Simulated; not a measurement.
# Magnetoresistance across the layers: Pt(100) / 4 Fe(100) / 4 Pt(100) / 4 Fe(100) / Pt(100), part 2 of 3

Aim: conductance with parallel and antiparallel films against the spacer's thickness, first Pt(100) / 4 Fe(100) / 4 Pt(100) / 4 Fe(100) / Pt(100).

unnamed code; plane-wave DFT, PBE, PAW files, collinear spin; ballistic transport by layer matching (Landauer), zero bias; PAW set soft_1.

So far, junction conductance per cell (G₀): step 2 (parallel, 4-layer spacer) 0.484. Also lead conductance per cell (G₀): step 2 2.04.

## Step 3: Antiparallel, 4-layer spacer, alignment antiparallel

The second film's moments are reversed.

The input, input.yaml:

```yaml
crystal:
  lattice:
    - [2.7731313745, 0.0, 0.0]
    - [0.0, 2.7731313745, 0.0]
    - [0.0, 0.0, 35.7818959416]
  atoms:
    - { symbol: Pt, position: [0.0, 0.0, 0.0274007281] }
    - { symbol: Pt, position: [0.5, 0.5, 0.0822021842] }
    - { symbol: Pt, position: [0.0, 0.0, 0.1370036403] }
    - { symbol: Pt, position: [0.5, 0.5, 0.1918050964] }
    - { symbol: Fe, position: [0.0, 0.0, 0.2406047324], spin: 3.0 }
    - { symbol: Fe, position: [0.5, 0.5, 0.2834025482], spin: 3.0 }
    - { symbol: Fe, position: [0.0, 0.0, 0.326200364], spin: 3.0 }
    - { symbol: Fe, position: [0.5, 0.5, 0.3689981799], spin: 3.0 }
    - { symbol: Pt, position: [0.0, 0.0, 0.4177978158] }
    - { symbol: Pt, position: [0.5, 0.5, 0.4725992719] }
    - { symbol: Pt, position: [0.0, 0.0, 0.5274007281] }
    - { symbol: Pt, position: [0.5, 0.5, 0.5822021842] }
    - { symbol: Fe, position: [0.0, 0.0, 0.6310018201], spin: -3.0 }
    - { symbol: Fe, position: [0.5, 0.5, 0.673799636], spin: -3.0 }
    - { symbol: Fe, position: [0.0, 0.0, 0.7165974518], spin: -3.0 }
    - { symbol: Fe, position: [0.5, 0.5, 0.7593952676], spin: -3.0 }
    - { symbol: Pt, position: [0.0, 0.0, 0.8081949036] }
    - { symbol: Pt, position: [0.5, 0.5, 0.8629963597] }
    - { symbol: Pt, position: [0.0, 0.0, 0.9177978158] }
    - { symbol: Pt, position: [0.5, 0.5, 0.9725992719] }
magnetization:
  spin_polarized: true
kpoints:
  mp_grid: { grid: [15, 15, 1] }
hamiltonian:
  xc: pbe
  pseudopotentials: { kind: paw, paw: { folder: soft_1 } }
scf:
  occupations: { method: fermi_dirac, width: 0.05 }
output:
  transmission:
    leads: [[0, 1]]
    kmesh: [22, 22]
    e_range: [-0.27, 0.27]
    de: 0.036
  write_potential: true
  write_density: true
  volumetric_format: npy
  elf: true
```

Command:

```
> dft run input.yaml --threads 8 --pin off --max-ram 15360MiB --backend cpu --events-out ev --progress --plain --runs-dir out
```

Numbers of over 12 decimals in the logs are rounded to 6 here.

The program printed:

```text
[...]
Crystal: 20 atoms, lattice volume = 275.172 Å³
Basis set: ecut = 420 eV, 5475 PW (Γ)
Bands: 221, of which v1, the nominal top of the filled ones, is band 172 counted from 1 (171 counted from 0)
Symmetry: 8 space group operations
[...]
k-points: 36 of 225
[...]
Starting moments: Σ|m| = 24 μB on 8 of 20 sites
Starting magnetic order: antiferromagnet; an inversion exchanges its spin sublattices: spin-degenerate at every k-point
[...]
SCF iter   1: F=—  HF=-186144.158691 eV  |F-HF|=—  |Δ(HF+E_count)|=         —  Δρ=7.58e-2 (↑7.58e-2 ↓7.58e-2)  dr2=1.01e3  dr2_m=3.26e0  M=-0.000 μB ∫|m|=18.243 μB  β_m=0.30  ethr=3.10e-3  ⟨swp⟩=4.4  Hψ=48667  notcnv=0  defer=1232
[...]
SCF iter  23: F=-186141.017689 eV  HF=-186141.017689 eV  |F-HF|=7.74e-8  |Δ(HF+E_count)|=   1.14e-9  Δρ=9.84e-7 (↑9.70e-7 ↓9.84e-7)  dr2=7.80e-8  dr2_m=2.45e-10  M=-0.000 μB ∫|m|=23.399 μB  ethr=7.49e-12  ⟨swp⟩=8.5  Hψ=61083  notcnv=0
SCF 1 converged in 23 iterations: F = -186141.017689 eV  dr2 = 7.80e-8
[...]
transmission: 954 of 9516 steps passed
transmission: 1912 of 9516 steps passed
[...]
transmission: 9516 of 9516 steps passed
SCF converged after 23 iterations
Magnetization: -0.0000 μB (172.0000 up, 172.0000 down)
Absolute magnetization: 23.4060 μB (∫|ρ↑−ρ↓|, with the PAW one-centre terms)
[...]
Per-site moments (μB) at R_I (Å): [(-0.00786343, 1.143917), (0.00779824, 1.143917), (0.043369, 1.143917), (0.304403, 1.083089), (2.756099, 1.026311), (2.539018, 1.026311), (2.536077, 1.026311), (2.749430, 1.026311), (0.315072, 1.083089), (0.035803, 1.143917), (-0.035803, 1.143917), (-0.315072, 1.083089), (-2.749432, 1.026311), (-2.536077, 1.026311), (-2.539017, 1.026311), (-2.756100, 1.026311), (-0.304403, 1.083089), (-0.043369, 1.143917), (-0.00779822, 1.143917), (0.00786337, 1.143917)]
Free energy (F): -186141.017689 eV
[...]
Internal energy: -186140.803491 eV  (E = F + TS)
E sigma→0 (E₀):  -186140.910590 eV
Entropy (-TS):   -0.214198 eV (-10.710 meV/atom)
Fermi energy:    21.530629 eV
[...]
--- Band table (eV; the first three rows and the last of 72) ---
  k-point 0 ↑: bands = [... 168 lower, 21.1278, 21.2571, 21.2571, 21.2885, 21.2885, 21.3207, 21.3317, 21.3891, ... 45 higher]
  k-point 1 ↑: bands = [... 168 lower, 21.0889, 21.1026, 21.1404, 21.2451, 21.2742, 21.2802, 21.3821, 21.4896, ... 45 higher]
  k-point 2 ↑: bands = [... 168 lower, 20.9696, 21.0238, 21.1808, 21.2741, 21.2932, 21.3913, 21.4074, 21.5351, ... 45 higher]
  k-point 35 ↓: bands = [... 168 lower, 22.0104, 22.0232, 22.6063, 22.7174, 22.9901, 23.1877, 23.2145, 23.2244, ... 45 higher]
--- Transmission ---
  basis      : 69 plane waves across, 61 finite elements along
  points     : 78, standing for a mesh of 22 x 22
[...]
filled         : 13.8 meV over the level at which it is neutral
    channels       : 1.969008e0 up, 1.969008e0 down
[...]
slowest decay  : 0.0261 /Å at (0.4545, 0.4091)
  junction   : crystal 0 to crystal 0, 0.70 to 34.52 Å
    transmission   : 2.822700e-1 up, 2.823515e-1 down
[...]
resistance     : 3.5472e-3 Ω µm² beyond half of each lead's own
```

The job ended after 5.7 min (8 threads of Intel Xeon at 2.70GHz, shared host; peak memory 4.6 GiB; 35 min of CPU time).

This step gave:

- free energy: -186141.0177 eV
- energy at zero smearing: -186140.9106 eV
- absolute magnetization: 23.41 μB
- step of the lead's potential: 16.6 meV
- ballistic conductance of the lead: 2.08e15 S/m²
- estimated errors of the lead's conductance: 0, 7.4, 2.7 % (band edges, k-mesh, distance from neutral)
- lead conductance per cell: 2.062 G₀
- conductance of the junction: 2.48e14 S/m²
- junction conductance per cell: 0.2464 G₀
- estimated errors of the junction's conductance: 3.1, 0.1, 9.2, 29.1, 3.1 % (energy step, band edges, k-mesh, leads' steps, distance from neutral)
- area resistance that the stack adds (contact term taken off, spin by spin): 3.547 fΩ m²

Per spin. Transmission, zone mean against energy, zero at the Fermi level:

```csv
energy (eV),T up,T down
-0.270,0.242,0.242
-0.234,0.254,0.254
-0.198,0.256,0.255
-0.162,0.265,0.265
-0.126,0.231,0.231
-0.090,0.211,0.211
-0.054,0.214,0.213
-0.018,0.219,0.219
0.018,0.282,0.282
0.054,0.277,0.277
0.090,0.264,0.264
0.126,0.258,0.258
0.162,0.263,0.264
0.198,0.245,0.245
0.234,0.225,0.227
0.270,0.234,0.235
```

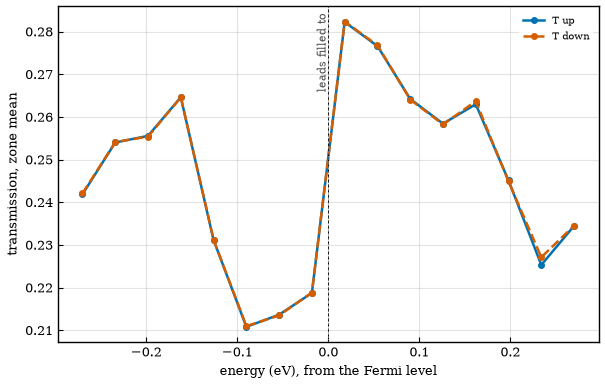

Transmission, zone mean, plotted against energy.

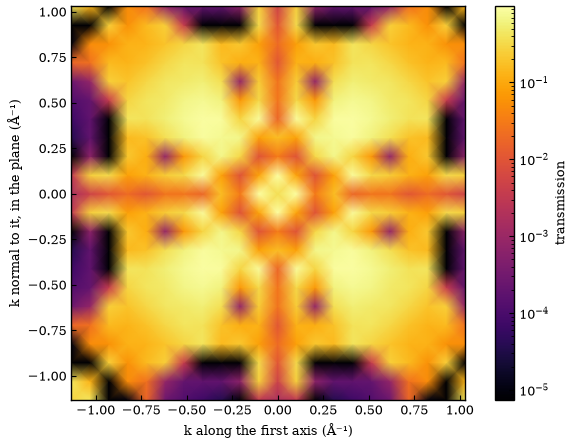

Transmission over k1 and k2. At -0.0180 eV from the Fermi level (the log's summary may quote the solved energy on the other side of it), spin up.

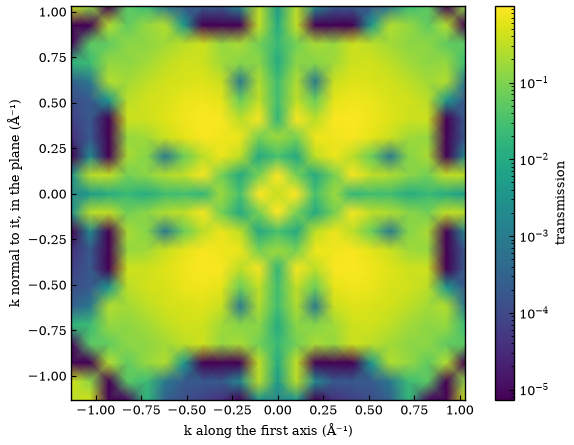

Transmission over k1 and k2. At -0.0180 eV from the Fermi level (the log's summary may quote the solved energy on the other side of it), spin down.

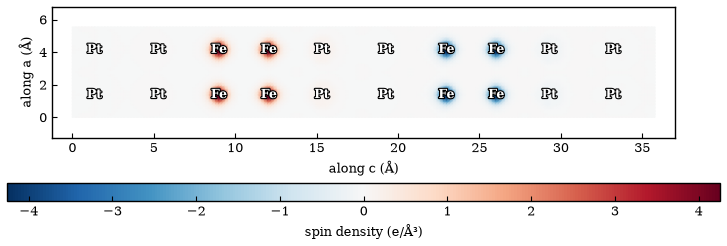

Spin density in the ca plane at fractional y = 0.000, with atoms of Pt and Fe within 0.2 Å of it. The map starts off the cell's origin, so that atoms lie inside it.

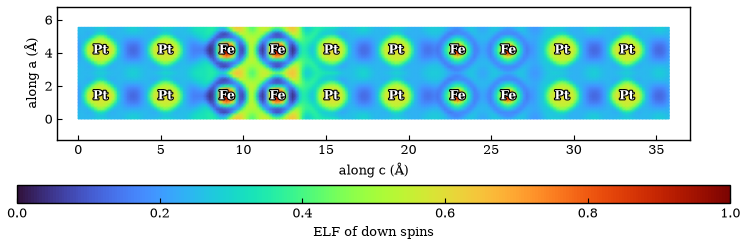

ELF of down spins in the ca plane at fractional y = 0.000, with atoms of Pt and Fe within 0.2 Å of it. It is the smooth field of the valence electrons, not physical close to the nuclei. The map starts off the cell's origin, so that atoms lie inside it.

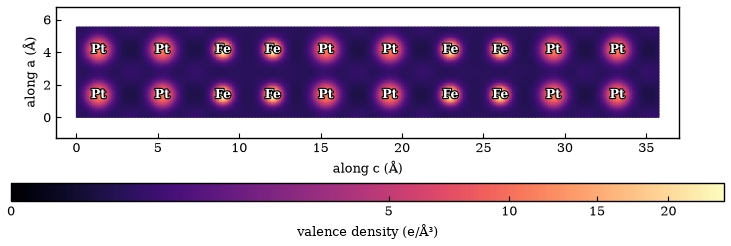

Valence density in the ca plane at fractional y = 0.000, with atoms of Pt and Fe within 0.2 Å of it. It is the smooth field of the valence electrons, not physical close to the nuclei. The map starts off the cell's origin, so that atoms lie inside it. The colour scale is stretched toward low values.

The conductance of the junction is 2.5e14 S/m², 49 % under the 4.9e14 S/m² of the last finished run.

## Step 4: Magnetoresistance, 4-layer spacer

This step: plane-wave DFT, PBE, PAW files, collinear spin; ballistic transport by layer matching (Landauer), zero bias; (parallel - antiparallel) / antiparallel conductance; PAW set soft_1.

Numbers from this step:

- parallel: 4.88e14
- antiparallel: 2.48e14
- magnetoresistance: 96.44 %

Parallel films pass 0.488 and antiparallel ones 0.248×10¹⁵ S/m², a magnetoresistance of 96 %: one spin passes both films easily only when they are parallel.

## Step 5: Coupling energy, 4-layer spacer

This step: plane-wave DFT, PBE, PAW files, collinear spin; ballistic transport by layer matching (Landauer), zero bias; (E parallel - E antiparallel) / 2A, printed in mJ/m^2; PAW set soft_1.

Numbers from this step:

| Property | Result |
| --- | --- |
| E parallel less E antiparallel | -0.001583 eV |
| coupling of the two films | -1.649 mJ/m² |

The parallel state lies lower, by 1.6 meV per cell.

## Step 6: Parallel, 5-layer spacer, spacer layers 5

The spacer grows to 5 layers, parallel moments first.

This step: plane-wave DFT, PBE, PAW files, collinear spin; ballistic transport by layer matching (Landauer), zero bias; PAW set soft_1.

System of this step: Pt(100) / 4 Fe(100) / 5 Pt(100) / 4 Fe(100) / Pt(100). The cell holds 22 atoms: 14 Pt and 8 Fe. Its edges and angles: a = 2.773 Å, b = 2.773 Å, c = 39.704 Å, α = 90.0°, β = 90.0°, γ = 90.0°. It derives from Pt and Fe. Regions: lead, 9 atoms (9 Pt); films, 13 atoms (8 Fe and 5 Pt). The structure is stacked along c, and the current runs across the ab planes.

The input, input.yaml:

```yaml
crystal:
  lattice:
    - [2.7731313745, 0.0, 0.0]
    - [0.0, 2.7731313745, 0.0]
    - [0.0, 0.0, 39.7036959416]
  atoms:
    - { symbol: Pt, position: [0.0, 0.0, 0.0246941746] }
    - { symbol: Pt, position: [0.5, 0.5, 0.0740825238] }
    - { symbol: Pt, position: [0.0, 0.0, 0.123470873] }
    - { symbol: Pt, position: [0.5, 0.5, 0.1728592222] }
    - { symbol: Fe, position: [0.0, 0.0, 0.2168385913], spin: 3.0 }
    - { symbol: Fe, position: [0.5, 0.5, 0.2554089802], spin: 3.0 }
    - { symbol: Fe, position: [0.0, 0.0, 0.293979369], spin: 3.0 }
    - { symbol: Fe, position: [0.5, 0.5, 0.3325497579], spin: 3.0 }
    - { symbol: Pt, position: [0.0, 0.0, 0.376529127] }
    - { symbol: Pt, position: [0.5, 0.5, 0.4259174762] }
    - { symbol: Pt, position: [0.0, 0.0, 0.4753058254] }
    - { symbol: Pt, position: [0.5, 0.5, 0.5246941746] }
    - { symbol: Pt, position: [0.0, 0.0, 0.5740825238] }
    - { symbol: Fe, position: [0.5, 0.5, 0.6180618929], spin: 3.0 }
    - { symbol: Fe, position: [0.0, 0.0, 0.6566322817], spin: 3.0 }
    - { symbol: Fe, position: [0.5, 0.5, 0.6952026706], spin: 3.0 }
    - { symbol: Fe, position: [0.0, 0.0, 0.7337730595], spin: 3.0 }
    - { symbol: Pt, position: [0.5, 0.5, 0.7777524286] }
    - { symbol: Pt, position: [0.0, 0.0, 0.8271407778] }
    - { symbol: Pt, position: [0.5, 0.5, 0.876529127] }
    - { symbol: Pt, position: [0.0, 0.0, 0.9259174762] }
    - { symbol: Pt, position: [0.5, 0.5, 0.9753058254] }
magnetization:
  spin_polarized: true
kpoints:
  mp_grid: { grid: [15, 15, 1] }
hamiltonian:
  xc: pbe
  pseudopotentials: { kind: paw, paw: { folder: soft_1 } }
scf:
  occupations: { method: fermi_dirac, width: 0.05 }
output:
  transmission:
    leads: [[0, 1]]
    kmesh: [22, 22]
    e_range: [-0.27, 0.27]
    de: 0.036
  write_potential: true
  write_density: true
  volumetric_format: npy
```

The program printed:

```text
[...]
Crystal: 22 atoms, lattice volume = 305.332 Å³
Basis set: ecut = 420 eV, 6081 PW (Γ)
Bands: 243, of which v1, the nominal top of the filled ones, is band 190 counted from 1 (189 counted from 0)
Symmetry: 16 space group operations
[...]
k-points: 36 of 225
[...]
Starting moments: Σ|m| = 24 μB on 8 of 22 sites
[...]
points     : 78, standing for a mesh of 22 x 22
[...]
filled         : 16.0 meV over the level at which it is neutral
    channels       : 1.969008e0 up, 1.969008e0 down
[...]
slowest decay  : 0.0261 /Å at (0.4545, 0.4091)
  junction   : crystal 0 to crystal 0, -0.70 to 37.04 Å
    transmission   : 7.163854e-1 up, 2.347273e-1 down
[...]
resistance     : 1.5184e-3 Ω µm² beyond half of each lead's own
[key lines of the parts left out:]
SCF converged after 24 iterations
Magnetization: 22.1757 μB (201.0879 up, 178.9121 down)
Free energy (F): -211190.424251 eV
Fermi energy:    21.719433 eV
```

It took 5.8 min on 8 threads; peak memory 5.2 GiB; 34 min of CPU time.

Numbers from this step:

- free energy: -211190.4243 eV
- energy at zero smearing: -211190.3058 eV
- Fermi energy: 21.72 eV
- magnetization: 22.18 μB
- absolute magnetization: 23.33 μB
- step of the lead's potential: 7.1 meV
- ballistic conductance of the lead: 2.07e15 S/m²
- estimated errors of the lead's conductance: 0, 7.5, 3.2 % (band edges, k-mesh, distance from neutral)
- lead conductance per cell: 2.053 G₀
- conductance of the junction: 4.61e14 S/m²
- junction conductance per cell: 0.4577 G₀
- estimated errors of the junction's conductance: 1, 0.8, 8.5, 7.7, 0.2 % (energy step, band edges, k-mesh, leads' steps, distance from neutral)
- area resistance that the stack adds (contact term taken off, spin by spin): 1.518 fΩ m²

Per spin. Transmission, zone mean against energy, zero at the Fermi level:

```csv
energy (eV),T up,T down
-0.270,1.08,0.125
-0.234,0.961,0.175
-0.198,0.914,0.181
-0.162,0.873,0.122
-0.126,0.774,0.175
-0.090,0.745,0.192
-0.054,0.743,0.193
-0.018,0.698,0.185
0.018,0.716,0.235
0.054,0.662,0.257
0.090,0.713,0.247
0.126,0.659,0.216
0.162,0.729,0.195
0.198,0.698,0.168
0.234,0.682,0.179
0.270,0.674,0.198
```

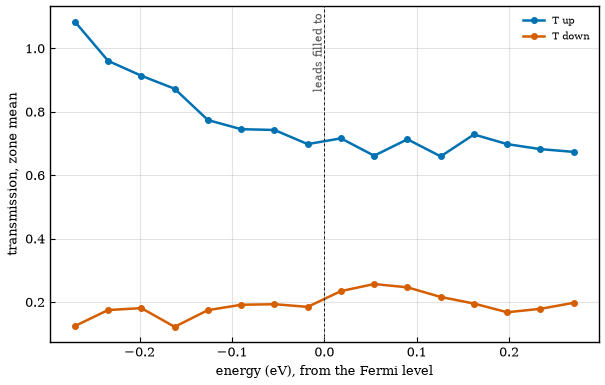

Transmission, zone mean, plotted against energy.

The conductance of the junction is 4.6e14 S/m², 1.9 times the 2.5e14 S/m² of the last finished run.

## Step 7: Antiparallel, 5-layer spacer, spacer layers 5, alignment antiparallel

The second film's moments are reversed.

Edit input.yaml of step 6 so:

```diff
@@ -19,6 +19,6 @@
     - { symbol: Pt, position: [0.0, 0.0, 0.5740825238] }
-    - { symbol: Fe, position: [0.5, 0.5, 0.6180618929], spin: 3.0 }
-    - { symbol: Fe, position: [0.0, 0.0, 0.6566322817], spin: 3.0 }
-    - { symbol: Fe, position: [0.5, 0.5, 0.6952026706], spin: 3.0 }
-    - { symbol: Fe, position: [0.0, 0.0, 0.7337730595], spin: 3.0 }
+    - { symbol: Fe, position: [0.5, 0.5, 0.6180618929], spin: -3.0 }
+    - { symbol: Fe, position: [0.0, 0.0, 0.6566322817], spin: -3.0 }
+    - { symbol: Fe, position: [0.5, 0.5, 0.6952026706], spin: -3.0 }
+    - { symbol: Fe, position: [0.0, 0.0, 0.7337730595], spin: -3.0 }
     - { symbol: Pt, position: [0.5, 0.5, 0.7777524286] }
```

The program printed:

```text
[...]
Crystal: 22 atoms, lattice volume = 305.332 Å³
Basis set: ecut = 420 eV, 6081 PW (Γ)
Bands: 243, of which v1, the nominal top of the filled ones, is band 190 counted from 1 (189 counted from 0)
Symmetry: 8 space group operations
[...]
k-points: 36 of 225
[...]
Starting moments: Σ|m| = 24 μB on 8 of 22 sites
[...]
points     : 78, standing for a mesh of 22 x 22
[...]
filled         : 13.0 meV over the level at which it is neutral
    channels       : 1.969008e0 up, 1.969008e0 down
[...]
slowest decay  : 0.0264 /Å at (0.4545, 0.4091)
  junction   : crystal 0 to crystal 0, -0.70 to 37.04 Å
    transmission   : 2.382640e-1 up, 2.382221e-1 down
[...]
resistance     : 3.6061e-3 Ω µm² beyond half of each lead's own
[key lines of the parts left out:]
SCF converged after 25 iterations
Magnetization: -0.0000 μB (190.0000 up, 190.0000 down)
Free energy (F): -211190.417563 eV
Fermi energy:    21.717962 eV
```

The job ended after 7.5 min (8 threads; peak memory 5.5 GiB).

Numbers from this step:

| Property | Result |
| --- | --- |
| free energy | -211190.4176 eV |
| energy at zero smearing | -211190.2965 eV |
| absolute magnetization | 23.40 μB |
| step of the lead's potential | 6.6 meV |
| ballistic conductance of the lead | 2.08e15 S/m² |
| estimated errors of the lead's conductance | 0, 7.4, 2.5 % (band edges, k-mesh, distance from neutral) |
| lead conductance per cell | 2.065 G₀ |
| conductance of the junction | 2.45e14 S/m² |
| junction conductance per cell | 0.2429 G₀ |
| estimated errors of the junction's conductance | 0.6, 1.8, 9.6, 13.4, 0.1 % (energy step, band edges, k-mesh, leads' steps, distance from neutral) |
| area resistance that the stack adds (contact term taken off, spin by spin) | 3.606 fΩ m² |

Per spin. The transmission, zone mean by energy, zero at the Fermi level:

```csv
energy (eV),T up,T down
-0.270,0.224,0.224
-0.234,0.277,0.277
-0.198,0.261,0.261
-0.162,0.272,0.272
-0.126,0.278,0.278
-0.090,0.279,0.280
-0.054,0.255,0.253
-0.018,0.213,0.213
0.018,0.238,0.238
0.054,0.267,0.267
0.090,0.261,0.261
0.126,0.267,0.267
0.162,0.261,0.262
0.198,0.257,0.261
0.234,0.235,0.235
0.270,0.244,0.244
```

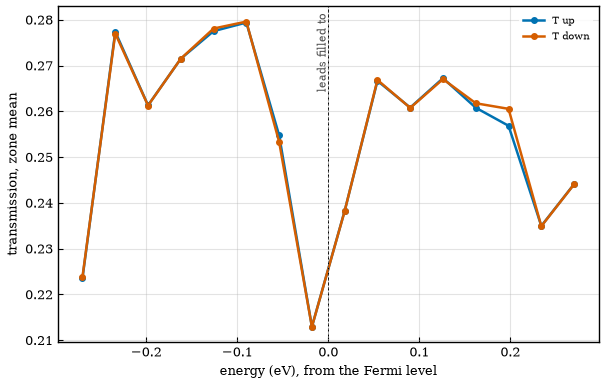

Transmission, zone mean, plotted against energy.

The conductance of the junction is 2.4e14 S/m², 47 % under the 4.6e14 S/m² of the last finished run.

## Step 8: Magnetoresistance, 5-layer spacer

This step: plane-wave DFT, PBE, PAW files, collinear spin; ballistic transport by layer matching (Landauer), zero bias; (parallel - antiparallel) / antiparallel conductance; PAW set soft_1.

Numbers from this step:

| Property | Result |
| --- | --- |
| parallel | 4.61e14 |
| antiparallel | 2.45e14 |
| magnetoresistance | 88.46 % |

Parallel films pass 0.461 and antiparallel ones 0.245×10¹⁵ S/m², a magnetoresistance of 88 %: one spin passes both films easily only when they are parallel.

## Step 9: Coupling energy, 5-layer spacer

This step: plane-wave DFT, PBE, PAW files, collinear spin; ballistic transport by layer matching (Landauer), zero bias; (E parallel - E antiparallel) / 2A, printed in mJ/m^2; PAW set soft_1.

Numbers from this step:

```yaml
e_parallel_less_e_antiparallel: -0.009362 eV
coupling_of_the_two_films: -9.752 mJ/m²
```

The parallel state lies lower, by 9.4 meV per cell.

(Continued in part 3 of 3.)

[Logs are printed without paths, hosts, clocks, repeated set-up lines and the standing remarks that a program may print on its own settings, such as how far it seeks lower states.]

[Hosts, paths, dates, database ids (printed as entryN), source tags and the programs' standing remarks are cut or masked in the printed files.]
